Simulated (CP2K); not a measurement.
# C6H10 (SMILES CC1CC=CC1): MNDO

Aim: the energy difference between two shapes of C6H10 at MNDO, from 2 runs. 

Program for the calculation: CP2K 2026.2.

4 further runs of the same task are left out: 2 that didn't finish, 2 set aside as unsound or not needed.

**1. The molecule**

C6H10 has 16 atoms, charge 0, and is taken as a singlet. As SMILES, `CC1CC=CC1`. The shape is that of a GFN2-xTB optimisation. This is one conformer, not always the lowest.

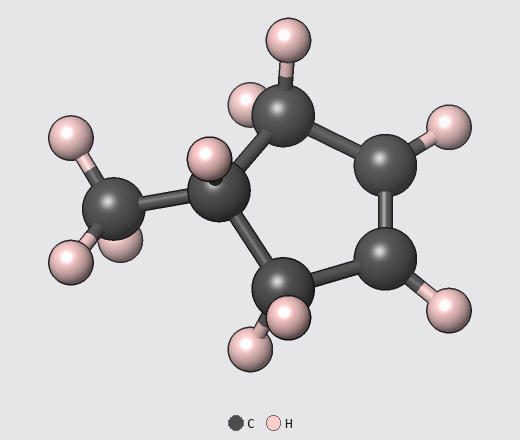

The structure, seen from a chosen angle (carbon dark grey, hydrogen pink).

**2. Energy and forces at MNDO**

File molecule.xyz:

```xyz
16

C     -0.422130    -0.659780     1.719740
C      0.260110     0.169510     0.639740
C      0.985930    -0.703540    -0.407490
C      0.578620    -0.119610    -1.725220
C     -0.347840     0.811940    -1.595420
C     -0.738550     1.029860    -0.166090
H      0.308060    -1.259430     2.259790
H     -1.157420    -1.328750     1.276500
H     -0.929600    -0.014330     2.433970
H      0.989630     0.828940     1.118640
H      2.069420    -0.687110    -0.276250
H      0.665110    -1.747250    -0.343180
H      1.009180    -0.468150    -2.648760
H     -0.813940     1.364770    -2.393600
H     -1.768030     0.698120    -0.002620
H     -0.688570     2.084810     0.110250
```

File job.inp:

```
&FORCE_EVAL
    METHOD QUICKSTEP
    &DFT
        CHARGE 0
        MULTIPLICITY 1
        # Quickstep
        &QS
            METHOD MNDO
            EPS_DEFAULT 1.0E-10
            &SE
                &COULOMB
                    CUTOFF [angstrom] 50
                    RC_RANGE [angstrom] 0
                &END COULOMB
                &EXCHANGE
                    CUTOFF [angstrom] 50
                    RC_RANGE [angstrom] 0
                &END EXCHANGE
            &END SE
        &END QS
        # no periodic images
        &POISSON
            PERIODIC NONE
            POISSON_SOLVER ANALYTIC
        &END POISSON
        # self-consistent field
        &SCF
            SCF_GUESS ATOMIC
            EPS_SCF 1.0E-07
            MAX_SCF 150
            ADDED_MOS 4
            &DIAGONALIZATION
                ALGORITHM STANDARD
            &END DIAGONALIZATION
            &MIXING
                METHOD DIRECT_P_MIXING
                ALPHA 0.4
            &END MIXING
        &END SCF
        # extra output
        &PRINT
            &MOMENTS
                PERIODIC F
                REFERENCE COM
                MAX_MOMENT 1
            &END MOMENTS
            &MO ON
                ENERGIES T
                OCCUPATION_NUMBERS T
                NDIGITS 6
                &EACH
                    QS_SCF 0
                &END EACH
                ADD_LAST NUMERIC
            &END MO
            &HIRSHFELD OFF
            &END HIRSHFELD
        &END PRINT
    &END DFT
    &SUBSYS
        &CELL
            ABC [angstrom] 11.8 11.8 13.1
            PERIODIC NONE
        &END CELL
        &TOPOLOGY
            COORD_FILE_NAME molecule.xyz
            COORD_FILE_FORMAT XYZ
            &CENTER_COORDINATES
            &END CENTER_COORDINATES
        &END TOPOLOGY
    &END SUBSYS
    &PRINT
        &FORCES ON
        &END FORCES
    &END PRINT
&END FORCE_EVAL
&GLOBAL
    PROJECT_NAME job
    RUN_TYPE ENERGY_FORCE
    PRINT_LEVEL MEDIUM
&END GLOBAL
```

Started as:

```
$ OMP_NUM_THREADS=1 cp2k.psmp job.inp > job.out
```

The program printed:

```text
CP2K| version string:                                       CP2K version 2026.2
[...]
 GLOBAL| Method name                                                        CP2K
[...]
 GLOBAL| Run type                                                   ENERGY_FORCE
[...]
                             - Atoms:                                         16
[...]
                             - Spherical basis functions:                     34
[...]
 Number of electrons:                                                         34
[...]
     1 P_Mix/Diag. 0.40E+00    0.0     0.82543064       -21.9738700414 -2.20E+01
[...]
    16 DIIS/Diag.  0.28E-07    0.0     0.00000006       -33.4081320057 -1.71E-13
  *** SCF run converged in    16 steps ***
  Core-core repulsion energy [eV]:                           3042.54110512547413
  Core Hamiltonian energy [eV]:                             -1364.62802385332134
  Two-electron integral energy [eV]:                        -5173.98917042200719
  Electronic energy [eV]:                                   -3951.62260906432493
  Total energy [eV]:                                         -909.08150393885103
  Atomic reference energy [eV]:                               909.12290691875410
  Heat of formation [kcal/mol]:                                 0.95477547408579
[...]
 SE_DIPOLE| Moment [Debye]          0.01095308       0.00508887       0.04196817
 SE_DIPOLE| Derivative [a.u.]       0.00000000       0.00000000       0.00000000
 ENERGY| Total FORCE_EVAL ( QS ) energy [hartree]            -33.408132005745706
 FORCES| Atomic forces [hartree/bohr]
 FORCES|   Atom     x               y               z               |f|
 FORCES|      1  4.45176726E-03  4.78735438E-03 -2.91096597E-03   7.15616634E-03
 FORCES|      2 -6.04148044E-03 -6.33456890E-03  4.34240085E-03   9.77152466E-03
 FORCES|      3  2.50072426E-03  9.23669234E-04 -2.98163715E-03   3.99961833E-03
 FORCES|      4  2.26905042E-02 -2.28242650E-02 -1.36324961E-02   3.49521244E-02
 FORCES|      5 -2.42017597E-02  2.42841785E-02 -7.16979925E-03   3.50264546E-02
 FORCES|      6  5.98872028E-04  2.83720216E-03 -2.53341871E-03   3.85052908E-03
 FORCES|      7  1.02970845E-02 -9.65805560E-03  1.01485370E-02   1.73867993E-02
 FORCES|      8 -1.29565976E-02 -1.24568364E-02 -2.99935741E-03   1.82220290E-02
 FORCES|      9 -8.02789482E-03  8.77303130E-03  1.27537120E-02   1.74376129E-02
 FORCES|     10  1.13405704E-02  1.01393436E-02  8.04647166E-03   1.72093152E-02
 FORCES|     11  1.47787080E-02 -4.37570398E-06  2.52587576E-03   1.49930076E-02
 FORCES|     12 -1.05987284E-03 -1.55930674E-02 -8.25469643E-04   1.56508301E-02
 FORCES|     13  4.38228398E-03 -3.15085074E-03 -5.81811978E-03   7.93616980E-03
[...]
```

Wall time 0.28 s (1 thread of Arm Neoverse V1, shared host).

**3. The distorted shape at the same level**

File molecule.xyz:

```xyz
16

C     -0.409316    -0.663200     1.710890
C      0.312667     0.245023     0.651069
C      0.993276    -0.641500    -0.476253
C      0.591046    -0.110608    -1.642435
C     -0.361761     0.830257    -1.606610
C     -0.692212     0.953428    -0.224459
H      0.243279    -1.208853     2.279122
H     -1.131529    -1.317956     1.352521
H     -1.005279    -0.058987     2.461548
H      0.898756     0.879459     1.109789
H      1.997347    -0.712319    -0.247955
H      0.679609    -1.749282    -0.413714
H      1.006718    -0.448030    -2.652986
H     -0.847234     1.403917    -2.416384
H     -1.778718     0.650393     0.017241
H     -0.623435     2.063815     0.025096
```

File run.inp:

```
&FORCE_EVAL
   METHOD QS
   &DFT
      &QS
         METHOD MNDO
         EPS_DEFAULT 1.0E-10
         &SE
            &COULOMB
               CUTOFF [angstrom] 50
               RC_RANGE [angstrom] 0
            &END COULOMB
            &EXCHANGE
               CUTOFF [angstrom] 50
               RC_RANGE [angstrom] 0
            &END EXCHANGE
         &END SE
      &END QS
      &POISSON
         PERIODIC NONE
         POISSON_SOLVER ANALYTIC
      &END POISSON
      &SCF
         SCF_GUESS ATOMIC
         EPS_SCF 1.0E-07
         MAX_SCF 150
         ADDED_MOS 4
         &DIAGONALIZATION
            ALGORITHM STANDARD
         &END DIAGONALIZATION
         &MIXING
            METHOD DIRECT_P_MIXING
            ALPHA 0.4
         &END MIXING
      &END SCF
      &PRINT
         &MOMENTS
            PERIODIC F
            REFERENCE COM
            MAX_MOMENT 1
         &END MOMENTS
         &MO ON
            ENERGIES T
            OCCUPATION_NUMBERS T
            NDIGITS 6
            &EACH
               QS_SCF 0
            &END EACH
            ADD_LAST NUMERIC
         &END MO
         &HIRSHFELD OFF
         &END HIRSHFELD
      &END PRINT
   &END DFT
   &SUBSYS
      &CELL
         ABC 11.8 11.8 13.1
         PERIODIC NONE
      &END CELL
      &TOPOLOGY
         COORD_FILE_NAME molecule.xyz
         COORD_FILE_FORMAT XYZ
         &CENTER_COORDINATES
         &END CENTER_COORDINATES
      &END TOPOLOGY
   &END SUBSYS
   &PRINT
      &FORCES ON
      &END FORCES
   &END PRINT
&END FORCE_EVAL

&GLOBAL
   PROJECT run
   RUN_TYPE ENERGY_FORCE
   PRINT_LEVEL MEDIUM
&END GLOBAL
```

Started as:

```
$ OMP_NUM_THREADS=1 cp2k.psmp -i run.inp > run.out 2>&1
```

The program printed:

```text
CP2K| version string:                                       CP2K version 2026.2
[...]
 GLOBAL| Method name                                                        CP2K
[...]
 GLOBAL| Run type                                                   ENERGY_FORCE
[...]
                             - Atoms:                                         16
[...]
                             - Spherical basis functions:                     34
[...]
 Number of electrons:                                                         34
[...]
     1 P_Mix/Diag. 0.40E+00    0.0     0.83142005       -21.8178317485 -2.18E+01
[...]
    15 DIIS/Diag.  0.40E-07    0.0     0.00000008       -33.3297274409 -2.44E-12
  *** SCF run converged in    15 steps ***
  Core-core repulsion energy [eV]:                           3069.48926661747328
  Core Hamiltonian energy [eV]:                             -1366.32709246085938
  Two-electron integral energy [eV]:                        -5220.22036276801919
  Electronic energy [eV]:                                   -3976.43727384486920
  Total energy [eV]:                                         -906.94800722739569
  Atomic reference energy [eV]:                               909.12290691875410
  Heat of formation [kcal/mol]:                                50.15438233587570
[...]
 SE_DIPOLE| Moment [Debye]         -0.04638869       0.00669005       0.12113411
 SE_DIPOLE| Derivative [a.u.]       0.00000000       0.00000000       0.00000000
 ENERGY| Total FORCE_EVAL ( QS ) energy [hartree]            -33.329727440851080
 FORCES| Atomic forces [hartree/bohr]
 FORCES|   Atom     x               y               z               |f|
 FORCES|      1 -1.10995205E-02  8.30688164E-02  1.30700772E-04   8.38071876E-02
 FORCES|      2 -8.52857950E-02 -1.27300143E-01 -3.54742666E-02   1.57281330E-01
 FORCES|      3 -4.64252096E-04 -8.75187205E-02  1.47859053E-01   1.71819794E-01
 FORCES|      4 -9.67071235E-03  3.77446935E-02 -2.13730880E-01   2.17253478E-01
 FORCES|      5 -7.30776110E-03  1.54470258E-03 -6.37695387E-02   6.42054791E-02
 FORCES|      6 -8.04409087E-02  7.94916873E-02  7.01533001E-02   1.33083258E-01
 FORCES|      7  5.50170545E-02 -3.81589503E-02  3.77754651E-02   7.68763132E-02
 FORCES|      8 -3.77781084E-02 -3.77504566E-02 -3.29779578E-02   6.27680504E-02
 FORCES|      9  9.38083722E-03  4.49900304E-03 -8.21282184E-03   1.32548700E-02
 FORCES|     10  8.05453466E-02  7.37945091E-02  5.58858262E-02   1.22704556E-01
 FORCES|     11  7.24709270E-02 -2.70354338E-04  6.71049755E-03   7.27814477E-02
 FORCES|     12 -2.22404523E-04  1.50604614E-02  2.09223781E-03   1.52067228E-02
 FORCES|     13 -7.44386848E-03  7.40347432E-03  2.94148639E-02   3.12323043E-02
[...]
```

Wall time 0.28 s (1 thread of Arm Neoverse V1, shared host).

**4. What came out**

At MNDO:

| quantity | value |
| --- | --- |
| first shape: total energy | -33.40813 Eh |
| first shape: dipole moment | 0.04 D |
| first shape: HOMO energy | -9.87 eV |
| first shape: LUMO energy | 1.08 eV |
| first shape: HOMO–LUMO gap | 10.95 eV |
| first shape: heat of formation at this unrelaxed shape | 1.0 kcal/mol |
| first shape: largest force on an atom | 1.801 eV/Å |
| distorted shape: total energy | -33.32973 Eh |
| distorted shape: dipole moment | 0.13 D |
| distorted shape: HOMO energy | -9.56 eV |
| distorted shape: LUMO energy | 0.77 eV |
| distorted shape: HOMO–LUMO gap | 10.33 eV |
| distorted shape: heat of formation at this unrelaxed shape | 50.2 kcal/mol |
| distorted shape: largest force on an atom | 11.172 eV/Å |
| energy change with the atoms displaced | 2.133 eV |

With the atoms displaced the energy rises by 2.13 eV (206 kJ/mol). The first shape isn't relaxed at this level, so the change isn't measured from a minimum. The largest force (first shape) is 1.80 eV/Å: the shape isn't a stationary point for this species at this level.
